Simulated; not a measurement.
## CuAs3 (built on the sites of a database entry of Sb3Au): phonon inputs changed

Wanted: the effect of changed and faulty phonon settings on CuAs3 (built on the sites of a database entry of Sb3Au).

Method: DFT PBEsol, scalar-relativistic, plane waves, PAW.

The structure was built from a prototype and need not be the compound's stable phase.

## (1) The starting structure

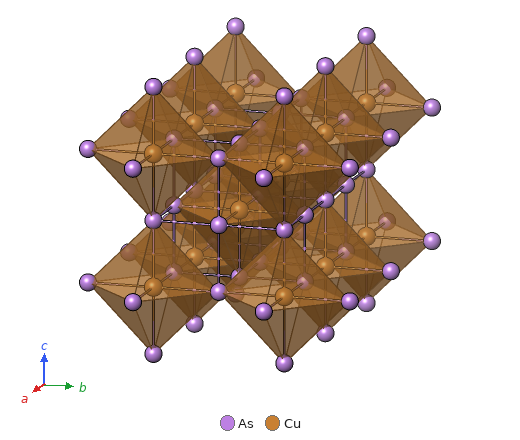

Start, viewed slightly off an axis; arsenic purple, copper orange. 2×1×1 cells are drawn. This picture shows the conventional cell, with its axes. Some periodic images of atoms are drawn too.

## (2) Modes at Γ

The cell comes from relaxations at this level that are not shown. The zone centre comes first: it holds the modes that light can see, as far as symmetry allows. No field response is asked, since the mesh shows no gap.

Input file input.yaml:

```yaml
crystal:
  lattice:
    - [-2.5894909673, 2.5894909673, 2.5894909673]
    - [2.5894909673, -2.5894909673, 2.5894909673]
    - [2.5894909673, 2.5894909673, -2.5894909673]
  atoms:
    - { symbol: As, position: [0.0, 0.5, 0.5] }
    - { symbol: As, position: [0.5, 0.0, 0.5] }
    - { symbol: As, position: [0.5, 0.5, 0.0] }
    - { symbol: Cu, position: [0.0, 0.0, 0.0] }
kpoints:
  mp_grid: { grid: [10, 10, 10] }
hamiltonian:
  xc: pbesol
scf:
  occupations: { method: methfessel_paxton, width: 0.15 }
output:
  eigenvalues: true
phonons:
  method: dfpt
```

Started as:

```sh
> dft run input.yaml --threads 8 --pin off --max-ram 14336MiB --backend cpu --events-out ev --progress --plain --runs-dir out
```

Numbers of over 12 decimals in the logs are rounded to 6 here.

What it wrote:

```text
zone centre: on kpoints.mp_grid the ground state, and the responses unless they are solved on pairs of k-points, stand on 171 of the mesh's 1000 k-points, reduced under 8 symmetry operations, with k and −k counted as one. Each operation leaves every solved displacement unchanged or reverses it
Engine: dft, aarch64-unknown-linux-gnu
Pseudopotentials: kind: paw
Pseudopotential: As, paw, valence charge 15, recommended cutoff 420 eV (normal), As.paw
Pseudopotential: Cu, paw, valence charge 19, recommended cutoff 420 eV (normal), Cu.paw
Functional definition: PBEsol
  exchange = pbesol_x
  correlation = pbesol_c
Crystal: 4 atoms, lattice volume = 69.455 Å³
Basis set: ecut = 420 eV, 1409 PW (Γ), exchange–correlation on 60×60×60 points (8 copies of the dense FFT grid, shifted against one another)
Bands: 39, of which v1, the nominal top of the filled ones, is band 32 counted from 1 (31 counted from 0)
Symmetry: 48 space group operations
k-points: 171 of 1000 (irreducible under 8 space group operations)
Non-local potential: As, projectors of the file, l = 0: 2, l = 1: 2, l = 2: 3, l = 3: 1
Non-local potential: Cu, projectors of the file, l = 0: 3, l = 1: 2, l = 2: 3, l = 3: 1
PAW form: soft (Blöchl's): semilocal exchange-correlation on the pseudo side does not see the compensation charge
PAW frozen core: As, regenerated for the run's functional, and the local potential with it (the file was generated under x = pbe(κ = 0.804, μ = 0.219515), c = pbe(β = 0.066725))
PAW frozen core: Cu, regenerated for the run's functional, and the local potential with it (the file was generated under x = pbe(κ = 0.804, μ = 0.219515), c = pbe(β = 0.066725))
PAW one-centre angular grid: As, 590 points (default); XC on 64 Gauss nodes
PAW one-centre angular grid: Cu, 590 points (default); XC on 64 Gauss nodes
Initial density: superposition of atomic densities (neutral atoms: chi_scale 0, normalization atom), corrected by the library's trained network
Initial wavefunctions: pseudopotential atomic-orbital guess
Functional: x = pbesol(κ = 0.804, μ = 0.123457), c = pbesol(β = 0.046)
SCF iter   1: F=—  HF=-21027.247519 eV  |F-HF|=—  |Δ(HF+E_count)|=         —  Δρ=7.31e-3  dr2=2.07e-2  ethr=1.77e-3  ⟨swp⟩=5.4  Hψ=22992  notcnv=0  defer=40
preconditioner: auto → Kerker (q_TF=auto, 2.691 Å⁻¹)  [metal: Δε(μ)=0.011 eV  Ē_g=9.381 eV  σ=0.150 eV  W_gap=0.06  n_scr=18 (ndim 8)  ℏωp=22.7 eV  f_vac=0.000  D(μ)=2.13/eV (n_scr^D=12)]
SCF iter   2: F=—  HF=-21027.243869 eV  |F-HF|=—  |Δ(HF+E_count)|=   3.65e-3  S|Δr|=    0.00e0  Δρ=1.14e-3  dr2=7.12e-4  ethr=3.23e-5  ⟨swp⟩=3.0  Hψ=14073  notcnv=0  defer=40
SCF iter   3: F=—  HF=-21027.243820 eV  |F-HF|=—  |Δ(HF+E_count)|=   4.88e-5  S|Δr|=    0.00e0  Δρ=9.85e-4  dr2=5.27e-4  ethr=1.11e-6  ⟨swp⟩=2.0  Hψ=7160  notcnv=0  defer=40
SCF iter   4: F=—  HF=-21027.243749 eV  |F-HF|=—  |Δ(HF+E_count)|=   7.06e-5  S|Δr|=    0.00e0  Δρ=1.66e-4  dr2=1.82e-5  ethr=8.23e-7  ⟨swp⟩=2.0  Hψ=6992  notcnv=0  defer=40
SCF iter   5: F=—  HF=-21027.243751 eV  |F-HF|=—  |Δ(HF+E_count)|=   1.64e-6  S|Δr|=    0.00e0  Δρ=8.02e-5  dr2=5.28e-6  ethr=2.84e-8  ⟨swp⟩=2.0  Hψ=11215  notcnv=0  defer=40
SCF iter   6: F=—  HF=-21027.243751 eV  |F-HF|=—  |Δ(HF+E_count)|=   5.33e-7  S|Δr|=    0.00e0  Δρ=3.34e-5  dr2=8.44e-7  ethr=8.24e-9  ⟨swp⟩=2.0  Hψ=11544  notcnv=0  defer=40
SCF iter   7: F=—  HF=-21027.243751 eV  |F-HF|=—  |Δ(HF+E_count)|=   1.24e-7  S|Δr|=    0.00e0  Δρ=8.37e-6  dr2=5.81e-8  ethr=1.32e-9  ⟨swp⟩=2.0  Hψ=11783  notcnv=0  defer=40
SCF iter   8: F=—  HF=-21027.243751 eV  |F-HF|=—  |Δ(HF+E_count)|=   3.21e-9  S|Δr|=    0.00e0  Δρ=1.45e-6  dr2=1.49e-9  ethr=9.08e-11  ⟨swp⟩=2.0  Hψ=11732  notcnv=0  defer=40
SCF iter   9: F=—  HF=-21027.243751 eV  |F-HF|=—  |Δ(HF+E_count)|=  9.46e-11  S|Δr|=    0.00e0  Δρ=3.13e-7  dr2=4.11e-11  ethr=2.33e-12  ⟨swp⟩=2.0  Hψ=11215  notcnv=0  defer=40
SCF iter  10: F=-21027.243751 eV  HF=-21027.243751 eV  |F-HF|=7.28e-12  |Δ(HF+E_count)|=  3.64e-12  S|Δr|=    0.00e0  Δρ=4.33e-8  dr2=1.83e-12  ethr=1.00e-12  ⟨swp⟩=8.5  Hψ=32930  notcnv=0
SCF 1 converged in 10 iterations: F = -21027.243751 eV  dr2 = 1.83e-12
  greatest PAW one-centre occupation: 1.000 electrons in one spin orbital (limit 2), on the Cu atom at site 3 (counted from 0), in its partial waves of l = 0
DFPT response loops at Γ: preconditioner auto → Kerker (q_TF=auto, 2.691 Å⁻¹) (partly filled bands, converged f_vac=0.000); β = 1.00, the filter's whole step (`scf.mixing.beta` (0.50) is not read by the response loops under this deck's `scf.mixing.preconditioner`; to damp them name `kerker` or `kerker_dos`, under which they read `scf.mixing.beta`, and type it under 1.00, their step now; both keys bind the ground state too); Broyden in place of MSR1
SCF converged after 10 iterations
Stability not checked: this state was not tested for a lower state beside it, because cold or Methfessel-Paxton smearing, or corrected tetrahedra, fill the levels in a way that the test cannot read (fill_not_monotonic; see scf.lower_state_search)
Free energy (F): -21027.243751 eV
Harris-Foulkes:  -21027.243751 eV  (|F-HF|=7.28e-12)
Internal energy: -21027.241561 eV  (E = F + TS)
E sigma→0 (E₀):  -21027.243203 eV
Entropy (-TS):   -0.002189 eV (-0.547 meV/atom)
Fermi energy:    12.708496 eV
--- Per-component energies (eV) ---
  E_band       = -1035.433146
  E_kinetic    = 609.952146
  E_local      = -9216.782883  (includes V_loc(G=0)·N_el)
  E_nonlocal   = -1611.282800
  E_hartree    = 4647.422225
  E_xc         = -325.810245
  E_vxc        = -354.030155  (∫ρ·V_xc dr)
  E_paw        = -7006.296927  (= ΣΔE_a)
  E_vpaw       = 241.865831  (= ΣTr[D̂ρ^β])
  E_aug_tail   = 0.000301  (compensation charges beyond the density's cutoff)
  E_ewald      = -8127.548866
  E_core_change = 3.105488  (= ΣΔE_core)
  E_smearing   = -0.002189  (= −TS)
  E_closure    = 0.000000  (closes the sum)
  Σ components = -21027.243751   (vs F -21027.243751, Δ=0.00e0)
--- Band table (eV; the first three rows and the last of 171) ---
  k-point 0: bands = [... 28 lower, 10.0798, 10.0798, 10.8332, 10.8332, 10.8332, 13.5687, 16.4719, 16.4719, ... 3 higher]
  k-point 1: bands = [... 28 lower, 9.7522, 9.8744, 10.5644, 10.7360, 11.3435, 14.1218, 16.7047, 16.7310, ... 3 higher]
  k-point 2: bands = [... 28 lower, 9.9107, 10.0508, 10.4997, 10.5723, 12.2816, 15.0927, 17.0217, 17.2408, ... 3 higher]
  k-point 170: bands = [... 28 lower, 9.9706, 9.9706, 12.7150, 12.7150, 12.7150, 15.1968, 20.1738, 20.1738, ... 3 higher]
--- Phonons (Γ-DFPT): 3 representative perturbations + reference, on 171 of 1000 k-points (Σ response iterations 9) ---
  k mesh reduced under 8 symmetry operations, with k and −k counted as one. Each operation leaves every solved displacement unchanged or reverses it
  ASR residual: 1.855e-5 → 0.000e0 eV/Å²; symmetrization residual: 1.960e-5 eV/Å²
  ASR residual per site (eV/Å²): 1.85e-5 1.85e-5 1.85e-5 5.73e-6
  Γ frequencies (cm⁻¹): -51.01 -51.01 -51.01 0.00 0.00 0.00 91.53 91.53 91.53 149.85 149.85 149.85
  non-analytic LO–TO correction: not included (Born effective charges unavailable; polar crystals: no LO–TO splitting at Γ)
```

Elapsed: 27 s, on 8 threads of Arm Neoverse V2, shared host; peak memory 1.7 GiB.

This step gave:

```yaml
volume_per_atom: 17.36 Å³
gap_on_the_k_mesh: 0 eV
sum_rule_residual_before_enforcement: 1.85e-5 eV/Å²
point_group: m-3m
highest_optical_mode_at_the_zone_centre_no_lo_to_term: 149.8 cm⁻¹
lowest_optical_zone_centre_mode: -51.01 cm⁻¹
```

Patterns of degenerate modes are one choice out of their space. Modes at Γ, with each element's share of the kinetic energy (negative means imaginary):

| mode | frequency (cm⁻¹) | symmetry | As % | Cu % |
| --- | --- | --- | --- | --- |
| 1 | -51.0 | T2u | 100 | 0 |
| 2 | -51.0 | T2u | 100 | 0 |
| 3 | -51.0 | T2u | 100 | 0 |
| 4 | 0.0 | acoustic | 78 | 22 |
| 5 | 0.0 | acoustic | 78 | 22 |
| 6 | 0.0 | acoustic | 78 | 22 |
| 7 | 91.5 | T1u | 89 | 11 |
| 8 | 91.5 | T1u | 89 | 11 |
| 9 | 91.5 | T1u | 89 | 11 |
| 10 | 149.8 | T1u | 33 | 67 |
| 11 | 149.8 | T1u | 33 | 67 |
| 12 | 149.8 | T1u | 33 | 67 |

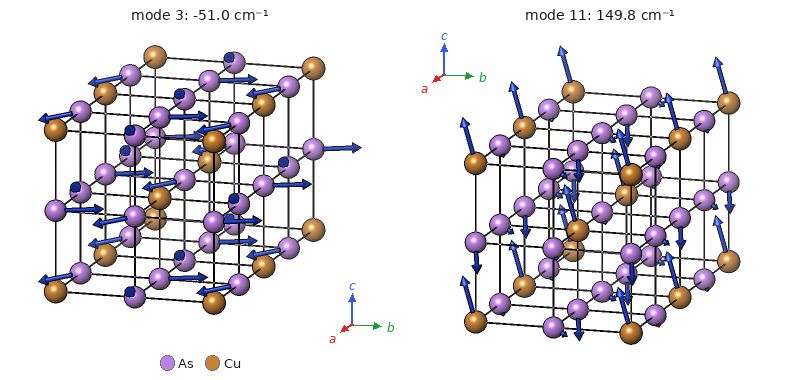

Displacement patterns of modes 3 and 11 at Γ; arrows are exaggerated. 2×1×1 conventional cells are drawn. Some periodic images of atoms are drawn too.

Before it was imposed, the acoustic sum rule was missed by 1.9e-5 eV/Å². Small misses are needed for a sound result but don't prove that mesh and cutoff are converged. The lowest optical mode is imaginary, 51.0i cm⁻¹, so the energy falls along it.

## (3) The dispersion

Stability and thermal properties need the whole zone. Linear response on a 2×2×2 q mesh gives force constants as far as a supercell of that size would.

Changes to input.yaml since step 2:

```diff
@@ -20 +20,8 @@
   method: dfpt
+  qmesh: [2, 2, 2]
+  temperatures: { t_max: 1000, t_step: 50 }
+  qpath:
+    path:
+      - [[0.0, 0.0, 0.0], [0.5, -0.5, 0.5], [0.0, 0.0, 0.5], [0.0, 0.0, 0.0], [0.25, 0.25, 0.25], [0.5, -0.5, 0.5]]
+      - [[0.25, 0.25, 0.25], [0.0, 0.0, 0.5]]
+    npoints: 10
```

What it wrote:

```text
[...]
Crystal: 4 atoms, lattice volume = 69.455 Å³
Basis set: ecut = 420 eV, 1409 PW (Γ), exchange–correlation on 60×60×60 points (8 copies of the dense FFT grid, shifted against one another)
Bands: 39, of which v1, the nominal top of the filled ones, is band 32 counted from 1 (31 counted from 0)
Symmetry: 48 space group operations
k-points: 47 of 1000
[...]
SCF iter   1: F=—  HF=-21027.247525 eV  |F-HF|=—  |Δ(HF+E_count)|=         —  Δρ=7.31e-3  dr2=2.07e-2  ethr=1.77e-3  ⟨swp⟩=5.4  Hψ=6293  notcnv=0  defer=11
[...]
SCF iter  10: F=-21027.243751 eV  HF=-21027.243751 eV  |F-HF|=3.64e-12  |Δ(HF+E_count)|=  7.28e-12  S|Δr|=    0.00e0  Δρ=4.34e-8  dr2=1.85e-12  ethr=1.00e-12  ⟨swp⟩=8.6  Hψ=9005  notcnv=0
SCF 1 converged in 10 iterations: F = -21027.243751 eV  dr2 = 1.85e-12
[...]
iter 1 solved again at ethr=2.41e-8 eV; its pass at ethr=3.10e-3 eV (dr2=1.55e-5 eV) is discarded
SCF iter   1: F=—  HF=-21027.243750 eV  |F-HF|=—  |Δ(HF+E_count)|=         —  Δρ=1.64e-7  dr2=1.35e-11  ethr=2.41e-8  ⟨swp⟩=3.2  Hψ=11373  notcnv=0
eigensolver tolerance schedule: the retry pair's looser diagonalisation over-reported the residual by 1145617.55 of it (diagonalisation noise at an unbounded share of the residual, at the tolerance the schedule requests for it); recorded, not acted on — ethr = c·dr2/N_el stays at c = 1.0e-1
[...]
SCF iter   2: F=—  HF=-21027.243751 eV  |F-HF|=—  |Δ(HF+E_count)|=   9.90e-7  S|Δr|=    0.00e0  Δρ=1.06e-7  dr2=3.25e-12  ethr=1.00e-12  ⟨swp⟩=3.3  Hψ=8520  notcnv=0
SCF iter   3: F=-21027.243751 eV  HF=-21027.243751 eV  |F-HF|=0.00e0  |Δ(HF+E_count)|=  3.64e-12  S|Δr|=    0.00e0  Δρ=4.78e-8  dr2=1.05e-12  ethr=1.00e-12  ⟨swp⟩=1.3  Hψ=3907  notcnv=0
SCF 2 converged in 3 iterations: F = -21027.243751 eV  dr2 = 1.05e-12
phonons: the bands overlap, so this run is a metal and interpolates without the dipole-dipole term. If the crystal is really an insulator or semiconductor, its LO-TO splitting is missing
NSCF: frozen V_eff on 47 k-points
[...]
DFPT response loops at q = (0, 0, 0) (fractional): preconditioner auto → Kerker (q_TF=auto, 2.691 Å⁻¹) (partly filled bands, converged f_vac=0.000); β = 1.00, the filter's whole step (`scf.mixing.beta` (0.50) is not read by the response loops under this deck's `scf.mixing.preconditioner`; to damp them name `kerker` or `kerker_dos`, under which they read `scf.mixing.beta`, and type it under 1.00, their step now; both keys bind the ground state too); Broyden in place of MSR1
[...]
SCF converged after 10 iterations
[...]
Free energy (F): -21027.243751 eV
[...]
Internal energy: -21027.241561 eV  (E = F + TS)
E sigma→0 (E₀):  -21027.243203 eV
Entropy (-TS):   -0.002189 eV (-0.547 meV/atom)
Fermi energy:    12.708496 eV
[...]
--- Band table (eV; the first three rows and the last of 47) ---
  k-point 0: bands = [... 28 lower, 10.0798, 10.0798, 10.8332, 10.8332, 10.8332, 13.5687, 16.4719, 16.4719, ... 3 higher]
  k-point 1: bands = [... 28 lower, 9.7522, 9.8744, 10.5644, 10.7360, 11.3435, 14.1218, 16.7047, 16.7310, ... 3 higher]
  k-point 2: bands = [... 28 lower, 9.9107, 10.0508, 10.4997, 10.5723, 12.2816, 15.0927, 17.0217, 17.2408, ... 3 higher]
  k-point 46: bands = [... 28 lower, 9.9706, 9.9706, 12.7150, 12.7150, 12.7150, 15.1968, 20.1738, 20.1738, ... 3 higher]
--- Phonons (Γ-DFPT): 3 representative perturbations + reference (Σ response iterations 9) ---
  ASR residual: 1.937e-5 → 0.000e0 eV/Å²; symmetrization residual: 1.990e-5 eV/Å²
  ASR residual per site (eV/Å²): 1.94e-5 1.94e-5 1.94e-5 7.23e-6
[...]
--- Phonons (arbitrary-q DFPT): 3 irreducible q on the 2×2×2 mesh ---
  q = [0.0000, 0.0000, 0.0000] (star 1, of the zone-centre solve; hermiticity 1.07e-5, symmetrization 1.02e-11): -51.01 -51.01 -51.01 -0.00 -0.00 0.00 91.53 91.53 91.53 149.85 149.85 149.85
  q = [0.0000, 0.0000, -0.5000] (star 6, 7 solved perturbations in 1752 linear systems a pass and spin channel, the states on 282 of 1000 k-point pairs; hermiticity 3.46e-6, symmetrization 7.15e-12): -119.13 -43.96 62.42 80.31 85.42 131.35 133.26 143.36 154.83 174.91 178.08 181.99
[...]
sum rule: each row above includes the acoustic sum rule's correction from the zone centre's row sums; it moved no ω² by more than (0.27 cm⁻¹)²
  mesh force constants: q→R imaginary residual 9.02e-18; ASR residual 1.937e-5 → 0.000e0 eV/Å²; symmetrization residual 6.217e-15 eV/Å²
  interpolated dispersion: 62 rows × 12 modes
  density of states and harmonic sums: on the 18×18×18 q-mesh, interpolated from the force constants of a 2×2×2 supercell (no non-analytic term)
  largest difference from the sums on the solved wave vectors: F 2.93e-1 eV, S 3.95e-4 and C_V 1.06e-4 eV/K
  zero-point energy: 0.076085 eV/cell   skipped modes (ω ≤ 0): 283, of them read as no rigid motion or as one in doubt: 280 (1.434e0 modes/cell left out, lowest -119.13 cm⁻¹)   left out of the sums: 1.20e-1 of the cell's modes: C_V's classical limit lies that fraction below 3 k_B per atom; for a crystal, a wire or a layer, F and S can be off by more, and a phonons.interpolated_qmesh denser along its periods is the remedy for the sampling
```

Elapsed: 1.7 min, on 8 threads; peak memory 2.1 GiB.

This step gave:

* sum-rule residual before enforcement: 1.94e-5 eV/Å²
* lowest frequency on the path: -119.1 cm⁻¹
* highest frequency on the path or at a solved wavevector: 188.9 cm⁻¹
* lowest mode on the q mesh (acoustic modes at Γ apart): -119.1 cm⁻¹

Frequencies (cm⁻¹) solved at each irreducible wavevector; negative means imaginary. Frequencies by wavevector, by row:

| q in reciprocal lattice units | star | mode 1 | mode 2 | mode 3 | mode 4 | mode 10 | mode 11 | mode 12 |
| --- | --- | --- | --- | --- | --- | --- | --- | --- |
| 0 0 0 | 1 | -51 | -51 | -51 | 0 | 149.8 | 149.8 | 149.8 |
| 0 0 -0.5 | 6 | -119.1 | -44 | 62.4 | 80.3 | 174.9 | 178.1 | 182 |
| -0.5 -0.5 -0.5 | 1 | -23.3 | -23.3 | -23.3 | 44.1 | 159 | 159 | 159 |

Symmetry leaves 3 wavevectors to solve. The lowest mode among them, the acoustic zeros apart, lies at q = (0, 0, -0.5) and is imaginary, 119.1i cm⁻¹, so the energy falls along it.

## (4) Test: the unrelaxed cell

The change under test: the unrelaxed cell. Away from rest the second derivatives are not those of a minimum. Against the base run the input also has a cap on SCF iterations.

input.yaml, the sections that differ from step 3:

```yaml
crystal:
  lattice:
    - [-2.75967, 2.75967, 2.75967]
    - [2.75967, -2.75967, 2.75967]
    - [2.75967, 2.75967, -2.75967]
  atoms:
    - { symbol: As, position: [0.0, 0.5, 0.5] }
    - { symbol: As, position: [0.5, 0.0, 0.5] }
    - { symbol: As, position: [0.5, 0.5, 0.0] }
    - { symbol: Cu, position: [0.0, 0.0, 0.0] }
scf:
  occupations: { method: methfessel_paxton, width: 0.15 }
  max_iter: 90
# kpoints, hamiltonian, output, phonons: as in step 3
```

What it wrote:

```text
[...]
Crystal: 4 atoms, lattice volume = 84.068 Å³
Basis set: ecut = 420 eV, 1601 PW (Γ), exchange–correlation on 64×64×64 points (8 copies of the dense FFT grid, shifted against one another)
Bands: 39, of which v1, the nominal top of the filled ones, is band 32 counted from 1 (31 counted from 0)
Symmetry: 48 space group operations
k-points: 47 of 1000
[...]
SCF iter   1: F=—  HF=-21026.577203 eV  |F-HF|=—  |Δ(HF+E_count)|=         —  Δρ=7.26e-3  dr2=2.53e-2  ethr=1.77e-3  ⟨swp⟩=5.6  Hψ=6318  notcnv=0  defer=6
[...]
SCF iter  11: F=-21026.572765 eV  HF=-21026.572765 eV  |F-HF|=1.46e-11  |Δ(HF+E_count)|=    0.00e0  S|Δr|=    0.00e0  Δρ=2.30e-8  dr2=3.13e-13  ethr=1.00e-12  ⟨swp⟩=8.4  Hψ=8403  notcnv=0
SCF 1 converged in 11 iterations: F = -21026.572765 eV  dr2 = 3.13e-13
[...]
SCF iter   3: F=-21026.572765 eV  HF=-21026.572765 eV  |F-HF|=1.09e-11  |Δ(HF+E_count)|=    0.00e0  S|Δr|=    0.00e0  Δρ=4.98e-8  dr2=1.08e-12  ethr=1.00e-12  ⟨swp⟩=1.8  Hψ=4243  notcnv=0
SCF 2 converged in 3 iterations: F = -21026.572765 eV  dr2 = 1.08e-12
[...]
SCF converged after 11 iterations
[...]
Free energy (F): -21026.572765 eV
[...]
Internal energy: -21026.571560 eV  (E = F + TS)
E sigma→0 (E₀):  -21026.572464 eV
Entropy (-TS):   -0.001205 eV (-0.301 meV/atom)
Fermi energy:    9.543526 eV
[...]
--- Band table (eV; the first three rows and the last of 47) ---
  k-point 0: bands = [... 28 lower, 7.3417, 7.3417, 8.1678, 8.1678, 8.1678, 10.1537, 13.7135, 13.7135, ... 3 higher]
  k-point 1: bands = [... 28 lower, 7.1816, 7.2237, 7.8208, 8.0950, 8.5142, 10.6919, 13.9056, 13.9187, ... 3 higher]
  k-point 2: bands = [... 28 lower, 7.3108, 7.4037, 7.6614, 7.9139, 9.2201, 11.6438, 13.2794, 13.4013, ... 3 higher]
  k-point 46: bands = [... 28 lower, 7.3093, 7.3093, 9.5815, 9.5815, 9.5815, 10.9751, 15.8335, 15.8335, ... 3 higher]
[...]
ASR residual: 3.812e-5 → 0.000e0 eV/Å²; symmetrization residual: 1.777e-5 eV/Å²
  ASR residual per site (eV/Å²): 1.16e-5 1.16e-5 1.16e-5 3.81e-5
[...]
--- Phonons (arbitrary-q DFPT): 3 irreducible q on the 2×2×2 mesh ---
[...]
interpolated dispersion: 62 rows × 12 modes
[...]
```

The job ended after 2.1 min (8 threads; peak memory 2.4 GiB).

The run finished. A setting was moved off its sound value on purpose, so it serves as a test and not as the result.

The fault put into the input: phonons at the unrelaxed input cell.

(Part 1 of 2 ends here.)

[Logs are printed without paths, hosts, clocks, repeated set-up lines and the standing remarks that a program may print on its own settings, such as how far it seeks lower states.]

[Hosts, paths, dates, database ids (printed as entryN), source tags and the programs' standing remarks are cut or masked in the printed files.]
